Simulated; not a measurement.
**C2H5BS2: density, localisation and related maps**

```xyz
10

S     0.4679    0.5562    2.0520
C     0.9494    0.5205    0.2970
C    -0.0851   -0.1023   -0.5495
B    -1.2469   -0.7493   -0.9384
S    -0.0617   -0.0984   -2.3815
H    -0.6243    1.3327    1.8834
H     1.2020    1.5374   -0.0470
H     1.8898   -0.0586    0.2820
H     0.7128   -1.1843   -2.7156
H    -2.2951   -1.3115   -0.9760
```

The calculation used UKS PBE0/def2-SVP.

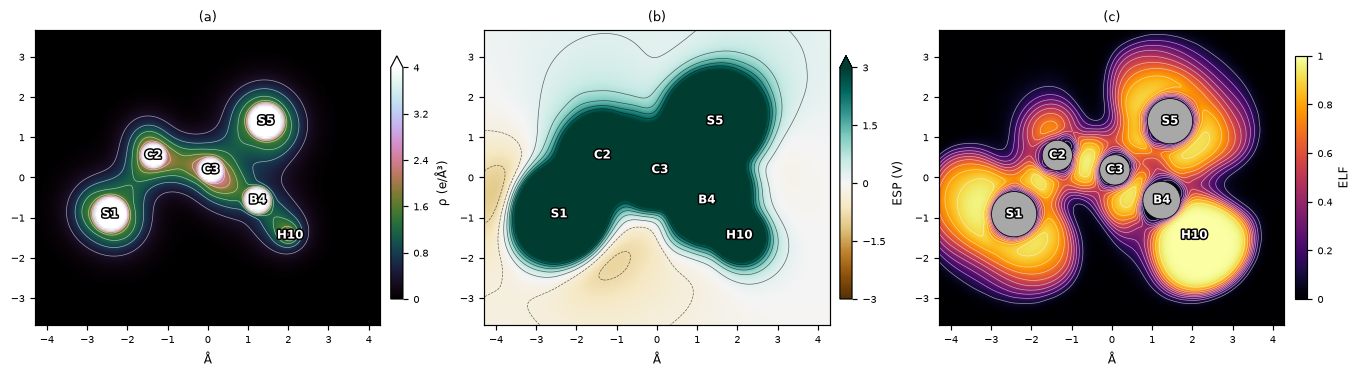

Figure 1. (a) total electron density; (b) electrostatic potential; (c) electron localisation function on the plane of atoms C3, B4 and H10. Grey discs cover the atomic cores in the ELF map.

What does the map show?

Answer.
- The plane passes through S, C, B and H nuclei.
- C–B (1.39 Å): ρ is about 1.8 e/Å³ halfway; the ELF peaks at about 0.90 between the atoms; a covalent bond.
- C–C (1.47 Å): ρ is about 1.8 e/Å³ halfway; the ELF peaks at about 0.95 between the atoms (localised, covalent bonding).
- C–S (1.82 Å): the density is about 1.2 e/Å³ at the midpoint; the ELF peaks at about 0.95 between the atoms, as expected for localised, covalent bonding.
- B–S (1.98 Å): ρ at the midpoint is about 0.83 e/Å³, with its minimum of 0.68 e/Å³ about 0.7 Å from B; the ELF peaks at about 0.75 between the atoms; localised, covalent bonding.
- B–H (1.19 Å): the density is about 1.2 e/Å³ at the midpoint; the ELF climbs to about 1 towards the hydrogen, as it does in any bond to H; a covalent bond by its length.
- The ELF also peaks beside S1 and S5, away from the bonds: lone-pair regions.
- In this plane, outside the dense part of the molecule, the potential is most negative (−1.1 V) near S1.

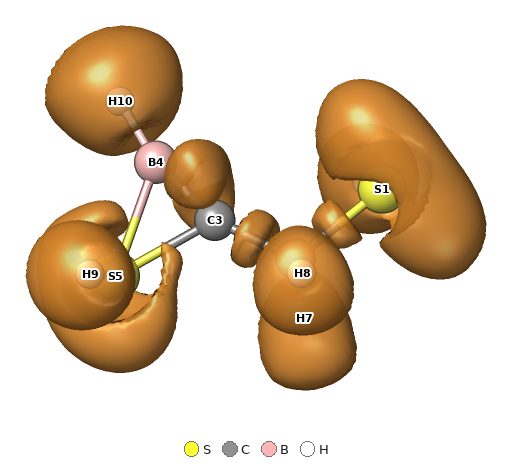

Figure 2. Isosurface of the electron localisation function at 0.8 (orange), seen at a tilt. Core shells and regions of very low density are left out.

Identify the bonds, lone pairs and shells in this picture.

Answer. The surface consists of one region between bonded B–C atoms (shared pairs), one region between bonded C–C atoms (shared pairs), one region between bonded C–S atoms (shared pairs), four regions around hydrogen nuclei, one region on S in which the atom's valence shell and bonds are merged and one joined region spread over several atoms (H, S), in which their bonds and any lone pairs are merged.

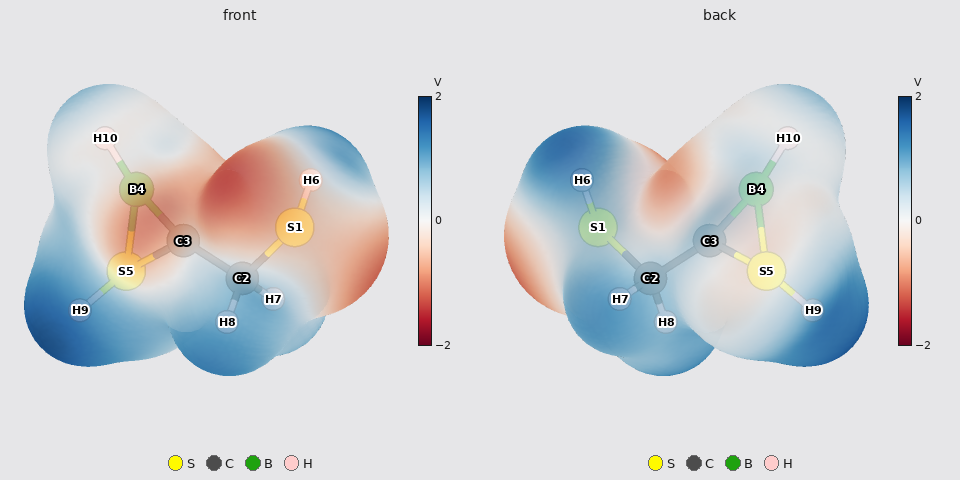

Figure 3. The electrostatic potential painted on the density surface at 0.004 e/bohr³, seen from the front and from behind; the colour scale runs from red (negative) to blue (positive).

Describe the electrostatic potential map.

Answer. The most negative region (about −1.3 V) lies over S1, the most positive (about +1.8 V) over H9.

Timing: the PBE0/def2-SVP relaxation behind this (10 atoms in its input) took 1.7 min of wall time on 2 threads of Arm Neoverse N1, with a peak memory of 0.35 GiB. Command: `dft run input.yaml --threads 2 --pin off --max-ram 3072MiB --backend cpu --events-out ev --progress --plain --runs-dir out`. The host was shared, and the program was a development build.
